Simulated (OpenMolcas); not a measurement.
**Run report: Si₂H₆O, single-point calculation (part 1 of 2)**

System: Si₂H₆O, SMILES [SiH3]O[SiH3].
Method: CASPT2/ANO-L-VDZP (OpenMolcas 26.06).

The geometry comes from this level: PBE0-D4/def2-TZVP.

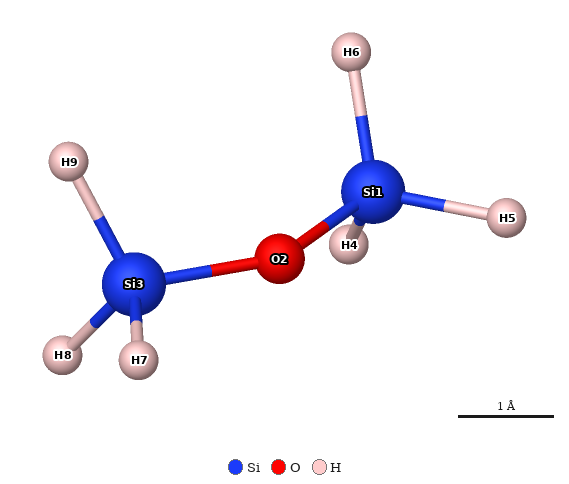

The structure as given in the input (ball-and-stick view, seen at a tilt; atoms are numbered from 1 in the order of the input). Bond lengths as drawn: H–Si 1.48 to 1.49 Å and O–Si 1.63 Å.

**The input**
```
* H6OSi2 CASPT2

&GATEWAY
 Coord
 9
 angstrom
 Si      -0.710290       1.052660      -0.919520
 O        0.425550       0.090990      -0.245380
 Si       0.775570      -1.038810       0.881750
 H       -1.787270       0.226580      -1.525660
 H       -0.060640       1.872420      -1.970220
 H       -1.306170       1.942760       0.111330
 H        2.224270      -1.343130       0.800010
 H       -0.009310      -2.275600       0.628780
 H        0.448290      -0.527870       2.238910
 Basis=ANO-L-VDZP
 Group=NoSym
 RICD

&SEWARD

&RASSCF
 FileOrb=$CurrDir/step2.RasOrb
 Spin=1
 Nactel=2 0 0
 Inactive=20
 Ras2=2
 OrbListing=Nothing
 OrbAppear=Compact

&CASPT2
 Imaginary=0.2
```

Launch command:
```bash
export MOLCAS_MEM=1860
pymolcas step3.inp > step3.log
```

**Output**
```
--- Start Module: gateway ---

                                              &GATEWAY

                       available to each process: 1.9 GB of memory, 1 thread

++    Symmetry information:
      ---------------------

                    Character Table for C1

                             E
                    a        1  x, y, xy, Rz, z, xz, Ry, yz, Rx, I
--

++    Basis set information:
      ----------------------

      Basis set label: SI.ANO-L...4S3P1D.

      Electronic valence basis set:
      ------------------
      Associated Effective Charge  14.000000 au
      Associated Actual Charge     14.000000 au
      Nuclear Model: Point charge

      Shell  nPrim  nBasis  Cartesian Spherical Contaminant
         s      17       4        X
         p      12       3        X
         d       5       1                 X

      Basis set label: O.ANO-L...3S2P1D.

      Electronic valence basis set:
      ------------------
      Associated Effective Charge   8.000000 au
      Associated Actual Charge      8.000000 au
      Nuclear Model: Point charge

      Shell  nPrim  nBasis  Cartesian Spherical Contaminant
         s      14       3        X
         p       9       2        X
         d       4       1                 X

      Basis set label: SI.ANO-L...4S3P1D.

      Electronic valence basis set:
      ------------------
      Associated Effective Charge  14.000000 au
      Associated Actual Charge     14.000000 au
      Nuclear Model: Point charge

      Shell  nPrim  nBasis  Cartesian Spherical Contaminant
         s      17       4        X
         p      12       3        X
         d       5       1                 X

      Basis set label: H.ANO-L...2S1P.

      Electronic valence basis set:
      ------------------
      Associated Effective Charge   1.000000 au
      Associated Actual Charge      1.000000 au
      Nuclear Model: Point charge

      Shell  nPrim  nBasis  Cartesian Spherical Contaminant
         s       8       2        X
         p       4       1        X
--

++    Molecular structure info:
      -------------------------

                    ************************************************
                    **** Cartesian Coordinates / bohr, angstrom ****
                    ************************************************

     Center  Label                x              y              z                     x              y              z
        1      SI1             -1.342254       1.989239      -1.737641             -0.710290       1.052660      -0.919520
        2      O2               0.804173       0.171946      -0.463701              0.425550       0.090990      -0.245380
        3      SI3              1.465615      -1.963066       1.666266              0.775570      -1.038810       0.881750
        4      H4              -3.377451       0.428174      -2.883080             -1.787270       0.226580      -1.525660
        5      H5              -0.114593       3.538361      -3.723176             -0.060640       1.872420      -1.970220
        6      H6              -2.468304       3.671284       0.210383             -1.306170       1.942760       0.111330
        7      H7               4.203261      -2.538148       1.511800              2.224270      -1.343130       0.800010
        8      H8              -0.017593      -4.300261       1.188222             -0.009310      -2.275600       0.628780
        9      H9               0.847145      -0.997530       4.230927              0.448290      -0.527870       2.238910

                    ***************************************
                    *    InterNuclear Distances / bohr    *
                    ***************************************

               1 SI1           2 O2            3 SI3           4 H4            5 H5            6 H6
    1 SI1      0.000000
    2 O2       3.087495        0.000000
    3 SI3      5.923802        3.087482        0.000000
    4 H4       2.809089        4.837874        7.061860        0.000000
    5 H5       2.801657        4.775045        7.861860        4.585332        0.000000
    6 H6       2.809282        4.838270        7.024330        4.573163        4.585904        0.000000
    7 H7       7.861859        4.775041        2.801658        9.251012        9.108941        9.206547
    8 H8       7.062097        4.837849        2.809076        7.086765        9.250688        8.396885
    9 H9       7.024105        4.838290        2.809315        8.395769        9.206900        6.996770

               7 H7            8 H8            9 H9
    7 H7       0.000000
    8 H8       4.585342        0.000000
    9 H9       4.585921        4.573167        0.000000

                    *******************************************
                    *    InterNuclear Distances / angstrom    *
                    *******************************************

               1 SI1           2 O2            3 SI3           4 H4            5 H5            6 H6
    1 SI1      0.000000
    2 O2       1.633832        0.000000
    3 SI3      3.134741        1.633825        0.000000
    4 H4       1.486506        2.560093        3.736975        0.000000
    5 H5       1.482573        2.526845        4.160317        2.426453        0.000000
    6 H6       1.486608        2.560302        3.717116        2.420014        2.426756        0.000000
    7 H7       4.160317        2.526843        1.482573        4.895425        4.820244        4.871895
    8 H8       3.737101        2.560080        1.486499        3.750154        4.895253        4.443440
    9 H9       3.716996        2.560313        1.486625        4.442849        4.872081        3.702531

               7 H7            8 H8            9 H9
    7 H7       0.000000
    8 H8       2.426458        0.000000
    9 H9       2.426765        2.420016        0.000000

                    **************************************
                    *    Valence Bond Angles / degree    *
                    **************************************
                          Atom centers                 Phi
                      4 H4       1 SI1      5 H5       109.62
                      4 H4       1 SI1      6 H6       108.97
                      5 H5       1 SI1      6 H6       109.63
                      7 H7       3 SI3      8 H8       109.62
                      7 H7       3 SI3      9 H9       109.63
                      8 H8       3 SI3      9 H9       108.97
--

            Nuclear Potential Energy            159.41902888 au

--- Stop Module: gateway /rc=_RC_ALL_IS_WELL_ ---
--- Module gateway spent 1 second ---

--- Start Module: seward ---

                                              &SEWARD

                       available to each process: 1.9 GB of memory, 1 thread

               SEWARD will generate:
                  Multipole Moment integrals up to order  2
                  Kinetic Energy integrals
                  Nuclear Attraction integrals (point charge)
                  One-Electron Hamiltonian integrals
                  Velocity integrals
                  Orbital angular momentum around (  0.1972   0.0421  -0.1138 )
                  Velocity quadrupole around (  0.1972   0.0421  -0.1138 )
                  RI decomposed two-electron repulsion integrals stored Cholesky style
                   - acCD auxiliary basis
                   - CD Threshold:   1.00E-04

                   Integrals are discarded if absolute value <: 1.00E-14
                   Integral cutoff threshold is set to       <: 1.00E-16

            Nuclear Potential Energy            159.41902888 au

      Basis set specifications :
      Symmetry species         a
      Basis functions           80

--- Stop Module: seward /rc=_RC_ALL_IS_WELL_ ---
--- Module seward spent 1 second ---

--- Start Module: rasscf ---

                                              &RASSCF

                       available to each process: 1.9 GB of memory, 1 thread

      Header of the ONEINT file:
      --------------------------

      OrdInt status: non-squared

      Cartesian coordinates in angstrom:
      -----------------------------------------------------
      No.  Label        X            Y            Z
      -----------------------------------------------------
       1   SI1       -0.71029000   1.05266000  -0.91952000
       2   O2         0.42555000   0.09099000  -0.24538000
       3   SI3        0.77557000  -1.03881000   0.88175000
       4   H4        -1.78727000   0.22658000  -1.52566000
       5   H5        -0.06064000   1.87242000  -1.97022000
       6   H6        -1.30617000   1.94276000   0.11133000
       7   H7         2.22427000  -1.34313000   0.80001000
       8   H8        -0.00931000  -2.27560000   0.62878000
       9   H9         0.44829000  -0.52787000   2.23891000
      -----------------------------------------------------
      Nuclear repulsion energy =  159.41902888

++    Wave function specifications:
      -----------------------------

      Number of closed shell electrons          40
      Number of electrons in active shells       2
      Max number of holes in RAS1 space          0
      Max nr of electrons in RAS3 space          0
      Number of inactive orbitals               20
      Number of active orbitals                  2
      Number of secondary orbitals              58
      Spin quantum number                      0.0
      State symmetry                             1
--

++    Orbital specifications:
      -----------------------

      Symmetry species                           1
                                                 a
      Frozen orbitals                            0
      Inactive orbitals                         20
      Active orbitals                            2
      RAS1 orbitals                              0
      RAS2 orbitals                              2
      RAS3 orbitals                              0
      Secondary orbitals                        58
      Deleted orbitals                           0
      Number of basis functions                 80
--

++    CI expansion specifications:
      ----------------------------

      Number of CSFs                             3
      Number of spin combinations                3
      Number of determinants                     4
      Number of root(s) required                 1
      Root chosen for geometry opt.              1
      CI root used                               1

      highest root included in the CI            1
      max. size of the explicit Hamiltonian      3
--

++    Optimization specifications:
      ----------------------------

      RASSCF algorithm: LK RI/DF
      Maximum number of macro iterations       200
      Maximum number of SX iterations          100
      Threshold for RASSCF energy            1.000E-08
      Threshold for max MO rotation          1.000E-01
      Threshold for max BLB element          1.000E-04
      Level shift parameter                  5.000E-01
      Make Quasi-Newton update
--

      The MO-coefficients are taken from the file:
      step2.RasOrb
      Title: RASSCF average (pseudo-natural) orbitals

      Total molecular charge    0.00

      ************************************************************************************************************************
      *                                            Wave function control section                                             *
      ************************************************************************************************************************

                                         RASSCF iterations: Energy and convergence statistics
                                         ----------------------------------------------------
```

Run time: the OpenMolcas run behind this (9 atoms in its input) needed 5.7 s of wall time on one thread of Arm Neoverse V1. The host was shared with other jobs, which can slow a run.
